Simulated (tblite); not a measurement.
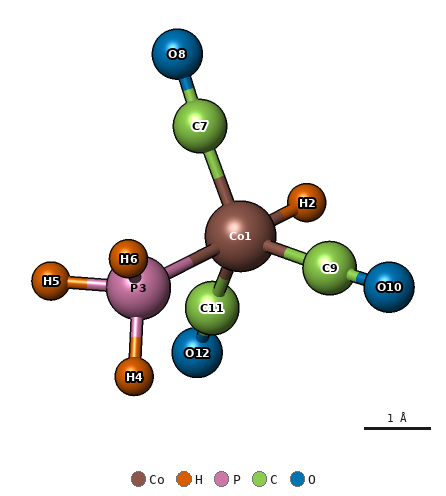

*The starting structure (ball-and-stick view, seen at a tilt; atoms are numbered from 1 in the order of the input). Sticks mark near contacts.*

Bond lengths as drawn: Co–H 1.42 Å, Co–P 2.18 Å, C–Co 1.79 to 1.80 Å, C–O 1.14 to 1.15 Å and H–P 1.38 to 1.40 Å.

**Run report: C3H4CoO3P, geometry relaxation**

System: C3H4CoO3P (CoH(PH3)(CO)3), SMILES [H][Co](<-[PH3])(<-[C-]#[O+])(<-[C-]#[O+])<-[C-]#[O+].
Method: GFN2-xTB geometry optimisation, gas phase (tblite 0.8.0).

Input file:
```
{"job": {"xc": "GFN2-xTB", "basis": "xTB", "kind": "relax"}, "charge": 0, "multiplicity": 1}
Co     0.010400    -0.010200     0.691500
H      0.011700    -0.015700     2.109300
P      0.015400    -0.012100    -1.484700
H     -1.167100    -0.020600    -2.230800
H      0.614100    -1.022700    -2.200200
H      0.579300     1.017400    -2.216400
C      1.796000     0.016700     0.803200
O      2.937300     0.041600     0.936500
C     -0.890400     1.545400     0.830600
O     -1.466300     2.528400     0.981200
C     -0.922600    -1.549600     0.811800
O     -1.516600    -2.519200     0.941900
```

The first line tells a small driver script what to run in tblite; the rest is the geometry in Å.

Hardware: 1 CPU thread, shared host.

Launched with:
```bash
OMP_NUM_THREADS=1 python <driver script> task.json out
```

Output:
```
step      E/eV     max force
  0    -728.44033    0.775
  1    -728.42780    1.592
  2    -728.44962    0.108
  3    -728.45012    0.059
  4    -728.45035    0.132
  5    -728.45050    0.091
  6    -728.45064    0.044
  7    -728.45079    0.017
  8    -728.45081    0.016
  9    -728.45084    0.020
 10    -728.45086    0.035
 11    -728.45090    0.020
 12    -728.45093    0.014
 13    -728.45094    0.007
 14    -728.45094    0.007
 15    -728.45095    0.010
 16    -728.45096    0.010
 17    -728.45097    0.005
 18    -728.45097    0.002
```

Trajectory as extended XYZ (Å, eV, eV/Å), 12 frames, from step=0 to step=18:
```
12
Properties=species:S:1:pos:R:3:forces:R:3 step=0 energy=-728.44033
Co    0.0104   -0.0102    0.6915   -0.2170   0.0070  -0.1280
H     0.0117   -0.0157    2.1093    0.0380  -0.0240   0.1450
P     0.0154   -0.0121   -1.4847   -0.3470   0.1430  -0.1390
H    -1.1671   -0.0206   -2.2308    0.2090  -0.0390   0.1760
H     0.6141   -1.0227   -2.2002    0.0780  -0.1050  -0.1010
H     0.5793    1.0174   -2.2164    0.0600  -0.0080   0.0190
C     1.7960    0.0167    0.8032    0.7600  -0.0330   0.1480
O     2.9373    0.0416    0.9365   -0.6440   0.0000  -0.0980
C    -0.8904    1.5454    0.8306   -0.3830   0.5770   0.0640
O    -1.4663    2.5284    0.9812    0.3730  -0.6040  -0.0850
C    -0.9226   -1.5496    0.8118   -0.0370  -0.1070   0.0270
O    -1.5166   -2.5192    0.9419    0.1110   0.1930  -0.0280
12
Properties=species:S:1:pos:R:3:forces:R:3 step=1 energy=-728.42780
Co    0.0073   -0.0101    0.6896   -0.0850   0.0550  -0.0500
H     0.0123   -0.0161    2.1114    0.0220  -0.0260   0.0840
P     0.0104   -0.0101   -1.4867   -0.1460   0.0480  -0.0230
H    -1.1641   -0.0211   -2.2283    0.0760  -0.0330   0.0710
H     0.6152   -1.0242   -2.2016    0.0240  -0.0290  -0.0600
H     0.5801    1.0172   -2.2161    0.0480   0.0010  -0.0030
C     1.8069    0.0162    0.8054   -1.5840  -0.0470  -0.1470
O     2.9281    0.0416    0.9351    1.5160   0.0350   0.1650
C    -0.8959    1.5537    0.8315    0.7850  -1.3460  -0.2330
O    -1.4609    2.5198    0.9800   -0.7310   1.2550   0.2040
C    -0.9231   -1.5511    0.8122    0.2490   0.3620  -0.0450
O    -1.5150   -2.5165    0.9415   -0.1740  -0.2740   0.0380
12
Properties=species:S:1:pos:R:3:forces:R:3 step=3 energy=-728.45012
Co    0.0051   -0.0094    0.6888   -0.0420   0.0170   0.0020
H     0.0128   -0.0166    2.1131    0.0130  -0.0180   0.0420
P     0.0075   -0.0091   -1.4879   -0.0250   0.0080  -0.0270
H    -1.1626   -0.0219   -2.2267   -0.0060  -0.0270   0.0190
H     0.6157   -1.0248   -2.2028   -0.0010   0.0040  -0.0270
H     0.5811    1.0173   -2.2160    0.0360   0.0020   0.0040
C     1.7999    0.0154    0.8053   -0.0030  -0.0240   0.0180
O     2.9350    0.0419    0.9357   -0.0140   0.0040  -0.0080
C    -0.8926    1.5473    0.8300   -0.0220   0.0010  -0.0210
O    -1.4639    2.5252    0.9811    0.0170  -0.0120   0.0040
C    -0.9214   -1.5493    0.8120    0.0450   0.0380  -0.0080
O    -1.5154   -2.5168    0.9415    0.0000   0.0070   0.0010
12
Properties=species:S:1:pos:R:3:forces:R:3 step=4 energy=-728.45035
Co    0.0033   -0.0088    0.6886    0.0180   0.0120   0.0230
H     0.0133   -0.0172    2.1148    0.0040  -0.0130   0.0130
P     0.0060   -0.0086   -1.4891    0.0370  -0.0100   0.0040
H    -1.1624   -0.0228   -2.2257   -0.0460  -0.0220  -0.0130
H     0.6158   -1.0249   -2.2038   -0.0130   0.0190  -0.0140
H     0.5824    1.0173   -2.2158    0.0260   0.0010   0.0010
C     1.7996    0.0146    0.8060   -0.0120  -0.0100   0.0060
O     2.9349    0.0421    0.9354   -0.0260  -0.0010  -0.0050
C    -0.8932    1.5470    0.8292   -0.0020  -0.0170  -0.0160
O    -1.4634    2.5250    0.9812   -0.0080   0.0240   0.0070
C    -0.9199   -1.5481    0.8117   -0.0460  -0.0960   0.0080
O    -1.5152   -2.5163    0.9415    0.0680   0.1120  -0.0140
12
Properties=species:S:1:pos:R:3:forces:R:3 step=6 energy=-728.45064
Co    0.0030   -0.0082    0.6892    0.0260  -0.0010   0.0140
H     0.0136   -0.0179    2.1160    0.0000  -0.0080   0.0030
P     0.0063   -0.0085   -1.4895    0.0220  -0.0040   0.0080
H    -1.1636   -0.0240   -2.2256   -0.0260  -0.0160  -0.0060
H     0.6155   -1.0244   -2.2048   -0.0090   0.0120  -0.0150
H     0.5838    1.0173   -2.2157    0.0170  -0.0020   0.0010
C     1.7990    0.0138    0.8065   -0.0150  -0.0020   0.0040
O     2.9342    0.0421    0.9351   -0.0160  -0.0040  -0.0030
C    -0.8938    1.5467    0.8284   -0.0170   0.0120  -0.0020
O    -1.4633    2.5253    0.9815    0.0030   0.0030   0.0000
C    -0.9192   -1.5482    0.8116    0.0260   0.0350  -0.0070
O    -1.5144   -2.5148    0.9414   -0.0130  -0.0250   0.0040
12
Properties=species:S:1:pos:R:3:forces:R:3 step=8 energy=-728.45081
Co    0.0036   -0.0077    0.6901    0.0020   0.0000  -0.0040
H     0.0140   -0.0190    2.1174    0.0000  -0.0030  -0.0040
P     0.0070   -0.0086   -1.4898   -0.0060   0.0010  -0.0010
H    -1.1654   -0.0258   -2.2253    0.0090  -0.0050   0.0120
H     0.6149   -1.0234   -2.2067   -0.0020   0.0030  -0.0140
H     0.5861    1.0172   -2.2156    0.0050  -0.0050   0.0010
C     1.7977    0.0131    0.8073   -0.0030   0.0110   0.0050
O     2.9330    0.0419    0.9347    0.0040  -0.0080  -0.0010
C    -0.8950    1.5468    0.8277   -0.0040   0.0030   0.0070
O    -1.4631    2.5260    0.9817   -0.0030   0.0060  -0.0030
C    -0.9178   -1.5474    0.8113   -0.0120  -0.0080   0.0020
O    -1.5137   -2.5139    0.9414    0.0100   0.0050  -0.0010
12
Properties=species:S:1:pos:R:3:forces:R:3 step=9 energy=-728.45084
Co    0.0038   -0.0075    0.6903   -0.0080   0.0010  -0.0030
H     0.0142   -0.0194    2.1177    0.0010  -0.0020  -0.0070
P     0.0070   -0.0085   -1.4899    0.0020  -0.0030   0.0010
H    -1.1656   -0.0266   -2.2248    0.0080  -0.0010   0.0100
H     0.6146   -1.0230   -2.2078   -0.0030   0.0030  -0.0100
H     0.5869    1.0170   -2.2155    0.0000  -0.0050   0.0010
C     1.7972    0.0133    0.8077    0.0140   0.0140   0.0040
O     2.9327    0.0416    0.9345   -0.0040  -0.0090  -0.0020
C    -0.8956    1.5469    0.8276    0.0040  -0.0060   0.0060
O    -1.4631    2.5264    0.9817   -0.0070   0.0130  -0.0020
C    -0.9176   -1.5471    0.8112   -0.0080   0.0020   0.0010
O    -1.5133   -2.5136    0.9413    0.0030  -0.0070   0.0000
12
Properties=species:S:1:pos:R:3:forces:R:3 step=11 energy=-728.45090
Co    0.0040   -0.0072    0.6904   -0.0180   0.0040   0.0010
H     0.0144   -0.0202    2.1176    0.0010  -0.0020  -0.0050
P     0.0072   -0.0087   -1.4900    0.0170  -0.0090   0.0040
H    -1.1656   -0.0278   -2.2234   -0.0020   0.0060   0.0020
H     0.6140   -1.0223   -2.2101   -0.0020   0.0010  -0.0020
H     0.5882    1.0163   -2.2153   -0.0070  -0.0010  -0.0010
C     1.7968    0.0144    0.8086    0.0090   0.0090  -0.0010
O     2.9324    0.0404    0.9342    0.0050  -0.0060   0.0010
C    -0.8965    1.5473    0.8282    0.0000   0.0030   0.0020
O    -1.4633    2.5274    0.9814   -0.0010   0.0000  -0.0010
C    -0.9179   -1.5467    0.8112    0.0000   0.0100  -0.0010
O    -1.5125   -2.5137    0.9413   -0.0030  -0.0140   0.0010
12
Properties=species:S:1:pos:R:3:forces:R:3 step=13 energy=-728.45094
Co    0.0034   -0.0070    0.6903   -0.0020   0.0020   0.0020
H     0.0145   -0.0205    2.1170    0.0000  -0.0040   0.0040
P     0.0080   -0.0092   -1.4896    0.0050  -0.0040   0.0000
H    -1.1652   -0.0279   -2.2225   -0.0010   0.0060   0.0030
H     0.6137   -1.0219   -2.2114    0.0030  -0.0060  -0.0020
H     0.5882    1.0158   -2.2153   -0.0040   0.0020  -0.0010
C     1.7970    0.0159    0.8088    0.0030  -0.0010  -0.0020
O     2.9327    0.0394    0.9341   -0.0050  -0.0020   0.0000
C    -0.8968    1.5478    0.8288    0.0010  -0.0010  -0.0060
O    -1.4636    2.5279    0.9811   -0.0030   0.0050   0.0020
C    -0.9186   -1.5465    0.8113    0.0020   0.0020   0.0000
O    -1.5120   -2.5144    0.9414    0.0020  -0.0010   0.0000
12
Properties=species:S:1:pos:R:3:forces:R:3 step=14 energy=-728.45094
Co    0.0033   -0.0069    0.6904    0.0030   0.0000   0.0010
H     0.0145   -0.0207    2.1170   -0.0010  -0.0030   0.0050
P     0.0083   -0.0094   -1.4896    0.0010  -0.0020  -0.0010
H    -1.1652   -0.0279   -2.2222    0.0010   0.0050   0.0040
H     0.6137   -1.0220   -2.2118    0.0030  -0.0060  -0.0020
H     0.5882    1.0158   -2.2153   -0.0030   0.0020  -0.0010
C     1.7970    0.0161    0.8089   -0.0030  -0.0020  -0.0020
O     2.9327    0.0391    0.9341   -0.0030  -0.0010   0.0000
C    -0.8969    1.5480    0.8288   -0.0010   0.0030  -0.0060
O    -1.4637    2.5281    0.9811   -0.0020   0.0020   0.0020
C    -0.9187   -1.5464    0.8113    0.0010  -0.0010   0.0010
O    -1.5119   -2.5145    0.9414    0.0040   0.0020  -0.0010
12
Properties=species:S:1:pos:R:3:forces:R:3 step=16 energy=-728.45096
Co    0.0030   -0.0066    0.6906    0.0090  -0.0030  -0.0030
H     0.0146   -0.0215    2.1174   -0.0020  -0.0010   0.0010
P     0.0092   -0.0101   -1.4896   -0.0050   0.0010  -0.0030
H    -1.1652   -0.0274   -2.2211    0.0030   0.0030   0.0040
H     0.6138   -1.0225   -2.2131    0.0020  -0.0030   0.0010
H     0.5880    1.0158   -2.2153   -0.0010   0.0000   0.0000
C     1.7968    0.0166    0.8089   -0.0100  -0.0020   0.0010
O     2.9325    0.0383    0.9341    0.0030  -0.0010   0.0000
C    -0.8974    1.5486    0.8282   -0.0030   0.0070  -0.0010
O    -1.4641    2.5288    0.9812    0.0010  -0.0030   0.0000
C    -0.9187   -1.5460    0.8113   -0.0010  -0.0030   0.0010
O    -1.5111   -2.5146    0.9413    0.0050   0.0040  -0.0010
12
Properties=species:S:1:pos:R:3:forces:R:3 step=18 energy=-728.45097
Co    0.0032   -0.0065    0.6906    0.0010   0.0000  -0.0010
H     0.0145   -0.0218    2.1176   -0.0010   0.0000  -0.0020
P     0.0093   -0.0103   -1.4897   -0.0010   0.0000   0.0000
H    -1.1652   -0.0270   -2.2207   -0.0010   0.0010   0.0010
H     0.6139   -1.0229   -2.2133   -0.0010   0.0000   0.0020
H     0.5878    1.0158   -2.2154    0.0000  -0.0010   0.0000
C     1.7965    0.0166    0.8089   -0.0010  -0.0010   0.0020
O     2.9323    0.0381    0.9341    0.0000  -0.0010   0.0000
C    -0.8976    1.5489    0.8279    0.0010   0.0000   0.0000
O    -1.4642    2.5289    0.9813    0.0000  -0.0010  -0.0010
C    -0.9186   -1.5458    0.8114    0.0000   0.0010   0.0000
O    -1.5107   -2.5146    0.9412    0.0020   0.0000   0.0000
```

Summary:

```csv
quantity,value
outcome,converged
total energy,−728.4510 eV
peak memory,0.17 GiB
```

Cost: the GFN2-xTB geometry optimisation behind this (12 atoms in its input) took 0.14 s (wall time) on one thread of Arm Neoverse V1. The machine was shared with other jobs.
